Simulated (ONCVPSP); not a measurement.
## Pseudopotential generation for Tc

Technetium (Tc, Z = 43), core [Ar] 3d10 4s2, reference valence 4p6 4d5 5s1.75 5p0.25, valence charge 13. Computed at this level: ONCV potential, LDA (Perdew-Zunger), scalar-relativistic, made with ONCVPSP 4.0.1.

## The input
```
# ATOM AND REFERENCE CONFIGURATION
# atsym  z   nc   nv     iexc    psfile
  Tc 43.00    7    4        3      upf
#
#   n    l    f
    1    0    2.00
    2    0    2.00
    2    1    6.00
    3    0    2.00
    3    1    6.00
    3    2   10.00
    4    0    2.00
    4    1    6.00
    4    2    5.00
    5    0    1.75
    5    1    0.25
#
# PSEUDOPOTENTIAL AND OPTIMIZATION
# lmax
    2
#
#   l,   rc,      ep,       ncon, nbas, qcut
    0    2.75    0.00    3    7    2.10
    1    1.80    0.00    4    9    7.10
    2    1.40    0.00    4    9    8.10
#
# LOCAL POTENTIAL
# lloc, lpopt,  rc(5),   dvloc0
    2    5    1.40    0.00
#
# VANDERBILT-KLEINMAN-BYLANDER PROJECTORs
# l, nproj, debl
    0    2    3.10
    1    3    1.40
    2    0    3.60
#
# MODEL CORE CHARGE
# icmod, fcfact, rcfact
    0    0.00    0.00
#
# LOG DERIVATIVE ANALYSIS
# epsh1, epsh2, depsh
   -3.00    5.00    0.02
#
# OUTPUT GRID
# rlmax, drl
    6.00    0.01
#
# TEST CONFIGURATIONS
# ncnf
    4
# nvcnf
#   n    l    f
    4
    4    1    6.00
    4    2    5.00
    5    0    2.00
    5    1    0.00
#
    4
    4    1    6.00
    4    2    5.00
    5    0    1.00
    5    1    0.00
#
    4
    4    1    6.00
    4    2    5.00
    5    0    0.00
    5    1    0.00
#
    4
    4    1    6.00
    4    2    4.00
    5    0    2.00
    5    1    0.00
#
```

Hardware: 1 CPU thread, shared host.

Launched with:
```bash
oncvpsp.x < Tc.dat > Tc.out
```

## The program's output (extracts)
```
ONCVPSP  (Optimized Norm-Conservinng Vanderbilt PSeudopotential)
scalar-relativistic version 4.0.1

#   n    l    f        energy (Ha)
    1    0    2.00    -7.6588640E+02
    2    0    2.00    -1.0930963E+02
    2    1    6.00    -9.7904068E+01
    3    0    2.00    -1.9030629E+01
    3    1    6.00    -1.5286848E+01
    3    2   10.00    -9.2081596E+00
    4    0    2.00    -2.7109750E+00
    4    1    6.00    -1.6823516E+00
    4    2    5.00    -2.6349464E-01
    5    0    1.75    -2.0272172E-01
    5    1    0.25    -6.3633063E-02

Reference configufation results
  iterations    23
  all-electron total energy (Ha)   -4.28122300D+03

Begin loop to  construct optimized pseudo wave functions
and semi-local pseudopoentials for all angular momenta

   Wellstate for l =  0  n =  8
     eigenvalue =   2.8973
     asymptotic potential =   3.3973
     half-point radius =  4.9356

Calculating optimized projector #   1

 for l=   0

    Fraction of norm inside rc  0.376838
    Optimizing pswf for qcut=   2.10 a_B^-1,  ecut=   2.20 Ha
    Residual kinetic energy error=  2.77D-03 Ha

    Energy error per electron        Cutoff
         Ha          eV             Ha
         0.01000     0.27211        1.45
         0.00100     0.02721        4.68
         0.00010     0.00272       17.32
         0.00001     0.00027       33.65

Calculating optimized projector #   2

 for l=   0

    Fraction of norm inside rc  0.158172
    Optimizing pswf for qcut=   2.10 a_B^-1,  ecut=   2.20 Ha
    Residual kinetic energy error=  3.09D-01 Ha

    Energy error per electron        Cutoff
         Ha          eV             Ha
         0.01000     0.27211       14.56
         0.00100     0.02721       26.00
         0.00010     0.00272       45.09
         0.00001     0.00027       95.26

   Wellstate for l =  1  n =  6
     eigenvalue =   1.3364
     asymptotic potential =   1.8364
     half-point radius =  3.9076

Calculating optimized projector #   1

 for l=   1

    Fraction of norm inside rc  0.918060
    Optimizing pswf for qcut=   7.10 a_B^-1,  ecut=  25.24 Ha
    Residual kinetic energy error=  3.63D-07 Ha

    Energy error per electron        Cutoff
         Ha          eV             Ha
         0.01000     0.27211       10.71
         0.00100     0.02721       13.79
         0.00010     0.00272       16.20
         0.00001     0.00027       18.48

Calculating optimized projector #   2

 for l=   1

    Fraction of norm inside rc  0.026235
    Optimizing pswf for qcut=   7.10 a_B^-1,  ecut=  25.24 Ha
    Residual kinetic energy error=  4.48D-07 Ha

    Energy error per electron        Cutoff
         Ha          eV             Ha
         0.01000     0.27211        6.97
         0.00100     0.02721       10.41
         0.00010     0.00272       13.23
         0.00001     0.00027       15.69

Calculating optimized projector #   3

 for l=   1

    Fraction of norm inside rc  0.102696
    Optimizing pswf for qcut=   7.10 a_B^-1,  ecut=  25.24 Ha
    Residual kinetic energy error=  6.81D-06 Ha

    Energy error per electron        Cutoff
         Ha          eV             Ha
         0.01000     0.27211        9.73
         0.00100     0.02721       12.71
         0.00010     0.00272       15.08
         0.00001     0.00027       24.34

Calculating optimized projector #   1

 for l=   2

    Fraction of norm inside rc  0.403000
    Optimizing pswf for qcut=   8.09 a_B^-1,  ecut=  32.72 Ha
    Residual kinetic energy error=  1.42D-05 Ha

    Energy error per electron        Cutoff
         Ha          eV             Ha
         0.01000     0.27211       17.69
         0.00100     0.02721       23.68
         0.00010     0.00272       28.76
         0.00001     0.00027       35.08

Construct Vanderbilt / Kleinmman-Bylander projectors

B matrix Hermiticity error, ll=   0
   1   2    1.0348E-04

  Orthonormal projector coefficients  8.4638E+00  1.4103E+00

B matrix Hermiticity error, ll=   1
   1   2    9.8509E-05
   1   3   -3.2678E-04
   2   3    3.7957E-05

  Orthonormal projector coefficients  5.8473E+00  1.6906E+00  3.2712E-01

Pseudoatom total energy  -56.690421

Diagnostic tests using Vanderbilt-Kleinman-Bylander pseudopotentials
  1 or more projectors used as specified by nproj input data

   l    rcore       rmatch      e in        delta e   norm test  slope test

   0   2.7588219   2.8425857  -0.2027217   0.0000392   1.0004977   1.0022569
   0   2.7588219   2.8425857   2.8972783   0.0006397   1.0001011   1.0001011

   1   1.8041267   1.8589039  -1.6823516   0.0000011   1.0001339   1.0001382
   1   1.8041267   1.8589039  -0.0636331   0.0000022   1.0000444   1.0000370
   1   1.8041267   1.8589039   1.3363669   0.0000390   1.0002344   1.0002344

   2   1.4033042   1.4459116  -0.2634946   0.0000047   1.0000050   0.9999977

 Testing for bound ghosts
   n   l    E NL Schr. Eq   E Basis Diag.   E Cutoff

       0                       -0.258883     24.53  WARNING - GHOST(-)
   1   0       -0.202683       -0.201169     24.53

   2   1       -1.682351       -1.682348    154.10
   3   1       -0.063631        0.041095    154.10

 Testing for highly-localized positive-energy ghosts
       l    <radius>/rc     E Basis Diag.   E Cutoff

Test configuration 0

   n   l     f        eae           eps        diff
   1   0  2.0000 -765.88639847
   2   0  2.0000 -109.30962653
   2   1  6.0000  -97.90406779
   3   0  2.0000  -19.03062869
   3   1  6.0000  -15.28684797
   3   2 10.0000   -9.20815963
   4   0  2.0000   -2.71097504
   4   1  6.0000   -1.68235162   -1.68235052    1.10D-06
   4   2  5.0000   -0.26349464   -0.26348999    4.65D-06
   5   0  1.7500   -0.20272172   -0.20268256    3.92D-05
   5   1  0.2500   -0.06363306   -0.06363085    2.21D-06

    Total energies and differences
      AE_ref= -4.28122300D+03  AE_tst= -4.28122300D+03  dif=  0.00D+00
      PS_ref= -5.66904210D+01  PS_tst= -5.66904210D+01  dif= -7.11D-15
      PSP excitation error=  7.11D-15

Test configuration 1

   n   l     f        eae           eps        diff
   1   0  2.0000 -765.87236936
   2   0  2.0000 -109.29592978
   2   1  6.0000  -97.89036673
   3   0  2.0000  -19.01677712
   3   1  6.0000  -15.27300157
   3   2 10.0000   -9.19434457
   4   0  2.0000   -2.69696239
   4   1  6.0000   -1.66832678   -1.66826636    6.04D-05
   4   2  5.0000   -0.25032220   -0.24994404    3.78D-04
   5   0  2.0000   -0.19353340   -0.19323505    2.98D-04

    Total energies and differences
      AE_ref= -4.28122300D+03  AE_tst= -4.28125756D+03  dif= -3.46D-02
      PS_ref= -5.66904210D+01  PS_tst= -5.67249427D+01  dif= -3.45D-02
      PSP excitation error= -3.09D-05

Test configuration 2

   n   l     f        eae           eps        diff
   1   0  2.0000 -766.15446047
   2   0  2.0000 -109.57495093
   2   1  6.0000  -98.16959478
   3   0  2.0000  -19.29647518
   3   1  6.0000  -15.55268519
   3   2 10.0000   -9.47379221
   4   0  2.0000   -2.97762909
   4   1  6.0000   -1.94927877   -1.94898333    2.95D-04
   4   2  5.0000   -0.52575797   -0.52647902   -7.21D-04
   5   0  1.0000   -0.43094591   -0.43156427   -6.18D-04

    Total energies and differences
      AE_ref= -4.28122300D+03  AE_tst= -4.28094770D+03  dif=  2.75D-01
      PS_ref= -5.66904210D+01  PS_tst= -5.64147851D+01  dif=  2.76D-01
      PSP excitation error= -3.35D-04

Test configuration 3

   n   l     f        eae           eps        diff
   1   0  2.0000 -766.47824073
   2   0  2.0000 -109.89430606
   2   1  6.0000  -98.48924925
   3   0  2.0000  -19.61638331
   3   1  6.0000  -15.87256778
   3   2 10.0000   -9.79337273
   4   0  2.0000   -3.29724329
   4   1  6.0000   -2.26865735   -2.26650353    2.15D-03
   4   2  5.0000   -0.83555809   -0.83567661   -1.19D-04

    Total energies and differences
      AE_ref= -4.28122300D+03  AE_tst= -4.28038902D+03  dif=  8.34D-01
      PS_ref= -5.66904210D+01  PS_tst= -5.58553836D+01  dif=  8.35D-01
      PSP excitation error= -1.05D-03

Test configuration 4

   n   l     f        eae           eps        diff
   1   0  2.0000 -766.30451928
   2   0  2.0000 -109.73554776
   2   1  6.0000  -98.32943411
   3   0  2.0000  -19.45233830
   3   1  6.0000  -15.70855666
   3   2 10.0000   -9.63069167
   4   0  2.0000   -3.11700638
   4   1  6.0000   -2.08156102   -2.08329356   -1.73D-03
   4   2  4.0000   -0.62933969   -0.63035030   -1.01D-03
   5   0  2.0000   -0.47514123   -0.47518278   -4.16D-05

    Total energies and differences
      AE_ref= -4.28122300D+03  AE_tst= -4.28082388D+03  dif=  3.99D-01
      PS_ref= -5.66904210D+01  PS_tst= -5.62904653D+01  dif=  4.00D-01
      PSP excitation error= -8.35D-04
```

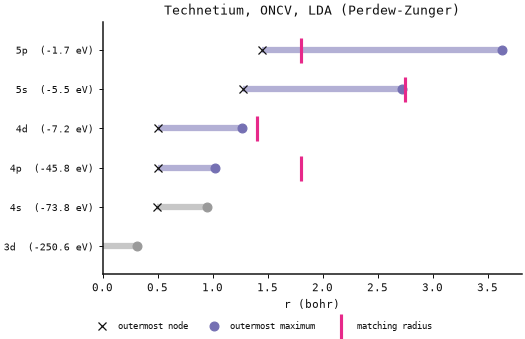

**Figure 1.** Outer shells of the all-electron reference atom: each bar runs from the outermost node (or the nucleus) to the outermost maximum of u(r); the tick is the radius chosen for the pseudo-wave. Shells without a tick have no pseudo-wave of their own. Levels, nodes and maxima are from ld1.x, scalar-relativistic.

- Radii against the shells: 4p: 1.80 bohr, outside the maximum; 4d: 1.40 bohr, outside the maximum; 5s: 2.75 bohr, outside the maximum; 5p: 1.80 bohr, between node and maximum.

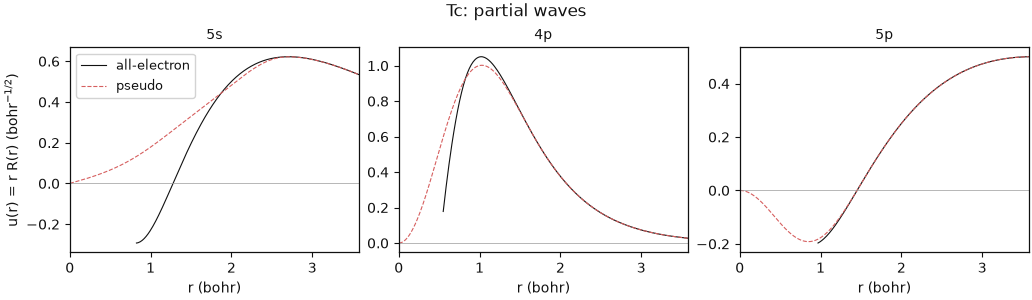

**Figure 2.** Partial waves u(r) = r R(r), all-electron (solid) and pseudo (dashed). The innermost oscillations of some all-electron curves aren't drawn. Reference configuration 4p6 4d5 5s1.75 5p0.25.

- Matching radii: 5s at 2.75 bohr; 4p at 1.80 bohr; 5p at 1.80 bohr. The curves merge smoothly, so the plot gives these only roughly.
- Nodes of the pseudo-waves: 5s has no node; 4p has no node; 5p has a node at about 1.5 bohr. A node in 5p is expected, since a lower shell of the same l is also in the valence and the two must stay orthogonal.
- Cutoffs needed: 24 Ha (loose) and 29 Ha (tight), as the cutoffs at which the residual kinetic energy of the hardest occupied pseudo-wave falls to 1 and 0.1 mHa per electron. The potential isn't sound: its ghost test gives GHOST(-) flagged for s at -7.0 eV; no localised positive-energy state flagged.

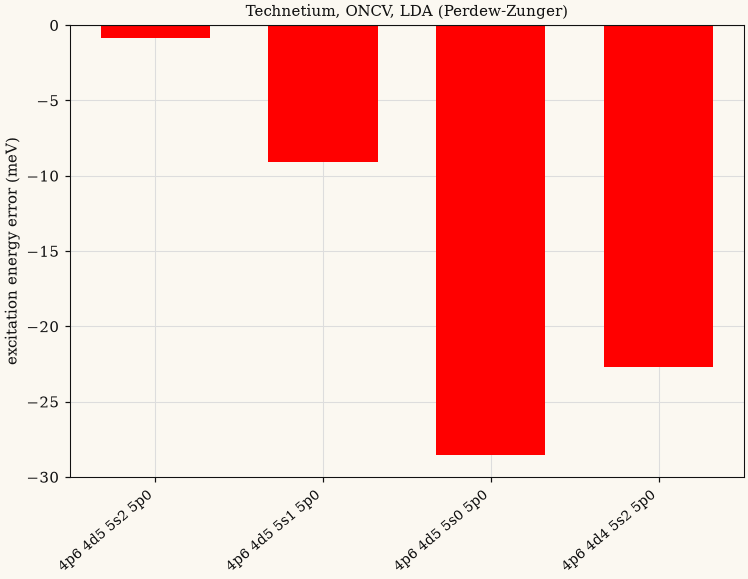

**Figure 3.** Errors, all-electron minus pseudo, of the energies of valence configurations relative to the unpolarised reference 4p6 4d5 5s1.75 5p0.25.

- Worst configuration: 4p6 4d5 5s0 5p0 (charge +2): the error is -29 meV on an all-electron energy of +22.69 eV relative to the reference, or 0.13 %.
- Errors in meV: 4p6 4d5 5s2 5p0: -0.8; 4p6 4d5 5s1 5p0: -9.1; 4p6 4d5 5s0 5p0: -29; 4p6 4d4 5s2 5p0: -23.

## Summary

- outcome: generated, with a ghost state
- cutoffs needed: 24 Ha and 29 Ha (the cutoffs at which the residual kinetic energy of the hardest occupied pseudo-wave falls to 1 and 0.1 mHa per electron)
- ghost test: GHOST(-) flagged for s at -7.0 eV; no localised positive-energy state flagged
- largest excitation error: -29 meV (all-electron minus pseudo) for 4p6 4d5 5s0 5p0, out of 4 test configurations
- range over which the phases arctan(r R′/R) at the test radius agree within 0.05 rad (a looser test near the poles than one of phase shifts): p: over the whole range computed; d: over the whole range computed; s: not judged, the stored energies step over a narrow level; f: not judged, local potential alone
- wall time: 3.8 s

## Notes

The potential has a bound ghost state, so it can't be used as it stands.
